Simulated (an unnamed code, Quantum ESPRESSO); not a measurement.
# honeycomb BP, 1 layer in an electric field, part 6 of 6

Aim: how honeycomb BP, 1 layer screens a field along its normal, and what the field does to its bands.

Quantum ESPRESSO 7.5; plane-wave DFT, RPBE, GBRV ultrasoft pseudopotentials made under PBE; geometry and cross-check by the unnamed code with PAW datasets.

So far. Step 14 (Valence density): The density integrates to 8.000 electrons, as the 8 of the input ask. Step 19 (The same in the unnamed code: field 0.1 V/Å): At 0.1 V/Å the unnamed code's dipole is 0.0132 e Å against 0.0131 from pw.x, under another functional.

## Step 23: SCF with pw.x, with degauss = 0.1

One more run, with a changed input.

f1.bad.in

```
&control
  prefix = 'f1.bad'
  outdir = './out'
  pseudo_dir = './pseudo'
  calculation = 'scf'
  tprnfor = .true.
  tefield = .true.
  dipfield = .true.
/
&system
  ibrav = 0
  nat = 2
  ntyp = 2
  ecutwfc = 40
  ecutrho = 200
  input_dft = 'rpbe'
  occupations = 'smearing'
  smearing = 'fd'
  degauss = 0.1
  edir = 3
  emaxpos = 0.97
  eopreg = 0.04
  eamp = 0.00194469
/
&electrons
  conv_thr = 1e-09
  mixing_beta = 0.4
  electron_maxstep = 100
  mixing_mode = 'plain'
/
ATOMIC_SPECIES
  P   30.9738  p_pbe_v1.5.uspp.F.UPF
  B   10.8100  b_pbe_v1.4.uspp.F.UPF
CELL_PARAMETERS angstrom
  3.21398541805985 0.00000000000000 0.00000000000000
  -1.60699270902992 2.78339301943258 0.00000000000000
  0.00000000000000 0.00000000000000 17.00000000000000
ATOMIC_POSITIONS crystal
  P   0.666666666667 0.333333333333 0.500000006271
  B   0.333333333333 0.666666666667 0.499999993729
K_POINTS automatic
  12 12 1 0 0 0
```

Run with:

```sh
$ OMP_NUM_THREADS=1 mpirun -n 2 pw.x -nk 2 -in f1.bad.in > f1.bad.out
```

Output:

```text
[banner, memory and clock lines left out]
Program PWSCF v.7.5 starts
[citation notice left out]

[...]
bravais-lattice index     =            0
     lattice parameter (alat)  =       6.0736  a.u.
     unit-cell volume          =    1026.2755 (a.u.)^3
     number of atoms/cell      =            2
     number of atomic types    =            2
     number of electrons       =         8.00
     number of Kohn-Sham states=            8
     kinetic-energy cutoff     =      40.0000  Ry
     charge density cutoff     =     200.0000  Ry
     scf convergence threshold =      1.0E-09
     mixing beta               =       0.4000
     number of iterations used =            8  plain     mixing
     Exchange-correlation= RPBE
                           (   1   4  44   4   0   0   0)

[...]
PseudoPot. # 1 for P  read from file:
     ./pseudo/p_pbe_v1.5.uspp.F.UPF
     Pseudo is Ultrasoft + core correction, Zval =  5.0
     Generated by new atomic code, or converted to UPF format
     Using radial grid of  903 points,  6 beta functions with:
                l(1) =   0
                l(2) =   0
                l(3) =   1
                l(4) =   1
                l(5) =   2
                l(6) =   2
     Q(r) pseudized with  8 coefficients,  rinner =    1.300   1.300   1.300
                                                       1.300   1.300

     PseudoPot. # 2 for B  read from file:
     ./pseudo/b_pbe_v1.4.uspp.F.UPF
     Pseudo is Ultrasoft + core correction, Zval =  3.0
     Generated by new atomic code, or converted to UPF format
     Using radial grid of  781 points,  4 beta functions with:
                l(1) =   0
                l(2) =   0
                l(3) =   1
                l(4) =   1
     Q(r) pseudized with  8 coefficients,  rinner =    1.100   1.100   1.100

     atomic species   valence    mass     pseudopotential
     P                 5.00    30.97380     P ( 1.00)
     B                 3.00    10.81000     B ( 1.00)

     No symmetry found

[...]
number of k points=    74  Fermi-Dirac smearing, width (Ry)=  0.1000
[...]
Dense  grid:    49123 G-vectors     FFT dimensions: (  27,  27, 150)

     Smooth grid:    35133 G-vectors     FFT dimensions: (  25,  25, 135)

     Initial potential from superposition of free atoms

     starting charge       7.9996, renormalised to       8.0000

     negative rho (up, down):  5.349E-05 0.000E+00

     Adding external electric field

     Computed dipole along edir(3) :
        Dipole               -0.0000 Ry au,         -0.0000 Debye
        Dipole field         -0.0000 Ry au,

        E field amplitude [Ha a.u.]:  1.9447E-03
        Potential amp.        0.1199 Ry
        Total length         30.8403 bohr

     Starting wfcs are    8 randomized atomic wfcs

     Self-consistent Calculation

     iteration #  1     ecut=    40.00 Ry     beta= 0.40
     Davidson diagonalization with overlap
     ethr =  1.00E-02,  avg # of iterations =  5.3

     negative rho (up, down):  5.829E-05 0.000E+00

     Adding external electric field

     Computed dipole along edir(3) :
        Dipole                0.0299 Ry au,          0.0759 Debye
        Dipole field          0.0004 Ry au,

        E field amplitude [Ha a.u.]:  1.9447E-03
        Potential amp.        0.0974 Ry
        Total length         30.8403 bohr

     total energy              =     -22.03398745 Ry
     estimated scf accuracy    <       0.17982344 Ry

     iteration #  2     ecut=    40.00 Ry     beta= 0.40
[...]
negative rho (up, down):  4.368E-05 0.000E+00

[...]
Dipole                0.0249 Ry au,          0.0632 Debye
[...]
E field amplitude [Ha a.u.]:  1.9447E-03
[...]
total energy              =     -22.05285955 Ry
     estimated scf accuracy    <       0.01582504 Ry

     iteration #  3     ecut=    40.00 Ry     beta= 0.40
[...]
negative rho (up, down):  2.679E-06 0.000E+00

[...]
Dipole                0.0890 Ry au,          0.2261 Debye
[...]
E field amplitude [Ha a.u.]:  1.9447E-03
[...]
total energy              =     -22.05529309 Ry
     estimated scf accuracy    <       0.00310001 Ry

     iteration #  4     ecut=    40.00 Ry     beta= 0.40
[...]
c_bands:  1 eigenvalues not converged
[...]
negative rho (up, down):  5.418E-08 0.000E+00

[...]
Dipole                0.0760 Ry au,          0.1932 Debye
[...]
E field amplitude [Ha a.u.]:  1.9447E-03
[...]
total energy              =     -22.05546009 Ry
     estimated scf accuracy    <       0.00083676 Ry

     iteration #  5     ecut=    40.00 Ry     beta= 0.40
[...]
negative rho (up, down):  2.488E-08 0.000E+00

[...]
Dipole                0.0895 Ry au,          0.2275 Debye
[...]
E field amplitude [Ha a.u.]:  1.9447E-03
[...]
total energy              =     -22.05562917 Ry
     estimated scf accuracy    <       0.00013360 Ry

     iteration #  6     ecut=    40.00 Ry     beta= 0.40
[...]
negative rho (up, down):  1.589E-08 0.000E+00

[...]
Dipole                0.0897 Ry au,          0.2279 Debye
[...]
E field amplitude [Ha a.u.]:  1.9447E-03
[...]
total energy              =     -22.05565621 Ry
     estimated scf accuracy    <       0.00000528 Ry

     iteration #  7     ecut=    40.00 Ry     beta= 0.40
[...]
negative rho (up, down):  1.376E-08 0.000E+00

[...]
Dipole                0.0891 Ry au,          0.2264 Debye
[...]
E field amplitude [Ha a.u.]:  1.9447E-03
[...]
total energy              =     -22.05566139 Ry
     estimated scf accuracy    <       0.00000153 Ry

     iteration #  8     ecut=    40.00 Ry     beta= 0.40
[...]
negative rho (up, down):  1.290E-08 0.000E+00

[...]
Dipole                0.0895 Ry au,          0.2275 Debye
[...]
E field amplitude [Ha a.u.]:  1.9447E-03
[...]
total energy              =     -22.05566188 Ry
     estimated scf accuracy    <       0.00000005 Ry

     iteration #  9     ecut=    40.00 Ry     beta= 0.40
[...]
negative rho (up, down):  1.260E-08 0.000E+00

[...]
Dipole                0.0894 Ry au,          0.2273 Debye
[...]
E field amplitude [Ha a.u.]:  1.9447E-03
[...]
total energy              =     -22.05566205 Ry
     estimated scf accuracy    <       0.00000001 Ry

     iteration # 10     ecut=    40.00 Ry     beta= 0.40
[...]
negative rho (up, down):  1.250E-08 0.000E+00

[...]
Dipole                0.0894 Ry au,          0.2274 Debye
[...]
E field amplitude [Ha a.u.]:  1.9447E-03
[...]
total energy              =     -22.05566214 Ry
     estimated scf accuracy    <          1.7E-09 Ry

     iteration # 11     ecut=    40.00 Ry     beta= 0.40
[...]
negative rho (up, down):  1.244E-08 0.000E+00

[...]
Dipole                0.0894 Ry au,          0.2272 Debye
[...]
E field amplitude [Ha a.u.]:  1.9447E-03
[...]
End of self-consistent calculation

          k = 0.0000 0.0000 0.0000 (  4361 PWs)   bands (ev):

   -17.2617  -7.6243  -5.2615  -5.2615   0.4774   1.0804   1.0804   1.4420

          k = 0.0000 0.0962 0.0000 (  4359 PWs)   bands (ev):

   -17.1569  -7.5107  -5.7947  -5.4638   0.5742   0.9254   1.5071   1.5845

[...]
the Fermi energy is    -3.1399 ev

!    total energy              =     -22.05566226 Ry
     estimated scf accuracy    <          2.5E-10 Ry
     smearing contrib. (-TS)   =      -0.27967978 Ry
     internal energy E=F+TS    =     -21.77598248 Ry

     The total energy is F=E-TS. E is the sum of the following terms:
     one-electron contribution =    -100.17936877 Ry
     hartree contribution      =      51.07231748 Ry
     xc contribution           =      -8.86099431 Ry
     ewald contribution        =      36.19231294 Ry
     electric field correction =      -0.00024981 Ry

     convergence has been achieved in  11 iterations

     negative rho (up, down):  1.244E-08 0.000E+00

     Forces acting on atoms (cartesian axes, Ry/au):

     atom    1 type  1   force =     0.00000011   -0.00000014    0.00005110
     atom    2 type  2   force =    -0.00000011    0.00000014   -0.00005110

     Total force =     0.000072     Total SCF correction =     0.000030
     SCF correction compared to forces is large: reduce conv_thr to get better values

[...]
```

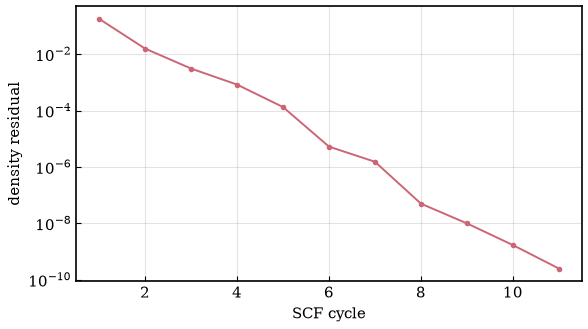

Residual by cycle in this run.

The SCF loop closed, but a setting was changed on purpose, so the numbers serve as a test and not as the result.

The fault put into the input: a smearing typed in eV where Ry are read (system.degauss = 0.1).

Beside the run it was changed from:

```csv
quantity,this run,unchanged run,difference
dipole along the normal (e·Å),0.04730,0.01314,0.034
free energy (eV),-300.0826,-298.6446,-1.4
SCF iterations,11,9,
```

The free energy moves by -7.2e+02 meV an atom.

This run starts from superposed atoms, the unchanged one from a saved density, so their iteration counts don't compare.

The free energy holds the smearing's entropy term, so it moves with degauss by construction.

The physical values in this table move by up to 2.6e+02 %.

## Step 24: A check by hand

α = Δp/E = (0.01314 − (0.00000)) e Å / 0.1 V/Å = 0.1314 e Å²/V; times e/(4πε₀) = 14.40 V Å this is 1.892 Å³. With A = 8.946 Å², 4πα/A = 2.657 Å.

## Step 25: Summary of results

| Item | Value |
| --- | --- |
| polarisability along the normal, a cell | 1.89 Å³ |
| sheet polarisability 4πα/A | 2.66 Å |
| dipole without a field | 0 e·Å |
| Kohn-Sham ionisation potential, upper face | 5.06 eV |
| gap along the path at 0 V/Å | 0.93 eV |
| gap along the path at 0.2 V/Å | 0.93 eV |
| gap along the path at -0.2 V/Å | 0.93 eV |

In words: The sheet answers a field with a polarisability of 1.89 Å³ a cell, or 4πα/A = 2.66 Å (RPBE, GBRV ultrasoft (made under PBE)). In pw.x the dipole follows the field linearly over the range tried. A perfect conductor 2.66 Å thick would screen alike; the outer atoms lie 0.00 Å apart. At 0.1 V/Å the sheet takes 0.266 eV off the potential drop. At 0.2 V/Å the gap along the path is unchanged within 0.01 eV. Quantum ESPRESSO and the unnamed code give 1.892 and 1.900 Å³ for the polarisability (pw.x from 0 and 0.1 V/Å, the unnamed code from ±0.1 V/Å, under PBE), which agree. The ions stay at their zero-field places, so this is the electrons' response alone. Semilocal gaps are too small, and in strong fields empty levels can belong to the vacuum.

[Logs are printed without paths, hosts, clocks, repeated set-up lines and the standing remarks that a program may print on its own settings, such as how far it seeks lower states.]

[Hosts, paths, dates, database ids (printed as entryN), source tags and the programs' standing remarks are cut or masked in the printed files.]

[Maps of the electrostatic potential energy from the unnamed code leave out the sawtooth potential of an applied field or a dipole correction, so their vacuum need not be flat; planar profiles and work functions include it.]
